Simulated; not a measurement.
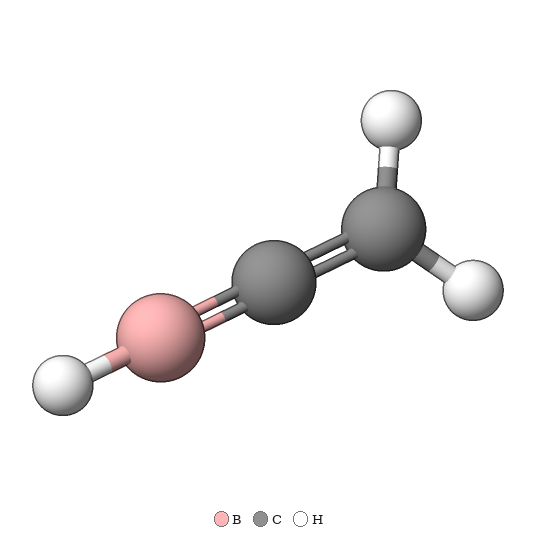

The geometry was computed by an optimisation with PBE0-D4/def2-TZVP. No frequency run is at hand to confirm it as a minimum. Method: RKS PBE0-D4/def2-TZVPP.

Computed properties:

The species is C2H3B (`B=C=C`).
- HOMO energy (Kohn–Sham orbital): −6.33 eV
- LUMO energy (Kohn–Sham orbital): −2.62 eV
- HOMO–LUMO gap: 3.71 eV

Cost: the PBE0-D4/def2-TZVPP run behind this (6 atoms in its input) needed 0.95 s of wall time on 2 threads of Arm Neoverse V1. The host was shared with other jobs. The program was a development build.
